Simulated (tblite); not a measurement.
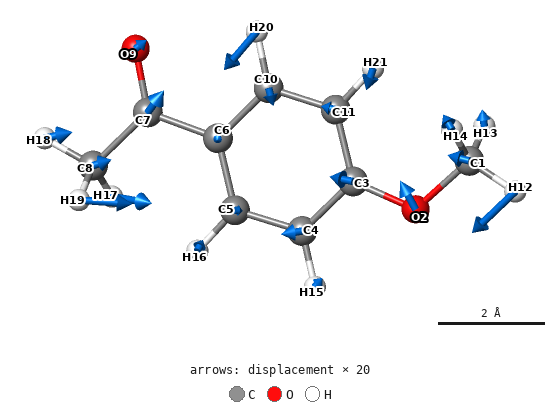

This is a relaxation of C9H10O2. The starting structure is drawn; blue arrows show the displacements, magnified 20 times. The two geometries are superimposed by the best rigid fit.

Style: ball-and-stick. Shown at a tilt.

Level of theory: tblite 0.8.0, GFN2-xTB geometry optimisation, gas phase. 

### Which element moves most?

Hydrogen: up to 0.061 Å, against 0.031 Å for oxygen.

### Describe the change and its energy.

H12 moves most after the best rigid fit: 0.061 Å. Largest moves by element: H 0.061 Å, O 0.031 Å, C 0.029 Å. Some distances before and after: C10–C11 1.402 → 1.379 Å, C1–O2 1.430 → 1.409 Å, C7–O9 1.224 → 1.213 Å, C7–C8 1.500 → 1.510 Å. Bond angles that change, for instance: C6–C10–H20 120.7° → 117.9°, O2–C1–H12 107.9° → 105.7°. Over 23 geometry steps the energy falls by 1.84 kcal/mol.

Run time: the GFN2-xTB geometry optimisation behind this (21 atoms in its input) took 0.13 s (wall time) on 2 threads of Intel Xeon 6975P-C, with a peak memory of 0.18 GiB. The host was shared, so the time is rough.
